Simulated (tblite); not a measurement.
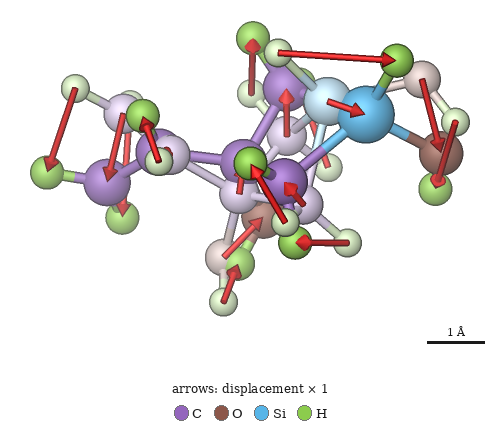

A relaxation of C$_{5}$H$_{10}$O$_{2}$Si. The starting structure is drawn faded, the final one solid; red arrows show the displacements, at their true length. The two geometries are superimposed by the best rigid fit.

Style: ball-and-stick. Shown at a tilt.

Method: GFN2-xTB geometry optimisation, gas phase in tblite 0.8.0. 

**Atoms of which element are displaced furthest, and by how much?**

Hydrogen: up to 2.11 Å, against 1.41 Å for oxygen.

**What happened in the run?**

An H atom moves most after the best rigid fit: 2.11 Å. By element the largest moves are H 2.11 Å, O 1.41 Å, C 1.28 Å, Si 0.73 Å. Some distances before and after: O–Si 1.698 → 1.624 Å, C–Si 1.846 → 1.910 Å, C–C 1.498 → 1.556 Å, C–Si 1.867 → 1.913 Å. Bond angles that change, for instance: O–Si–H 117.1° → 103.4°, H–C–H 117.8° → 108.1°, C–Si–H 112.0° → 121.6°. Among other motions, torsion angles change about C–C by about 70°, C–C by about 60°, C–C by about 55°. Over 161 geometry steps the energy falls by 1.036 eV.

Time and hardware: the GFN2-xTB geometry optimisation behind this (18 atoms in its input) needed 4.8 s of wall time on one thread of Intel Xeon at 2.5 GHz, with a peak memory of 0.18 GiB. The host was shared, so the time is rough.
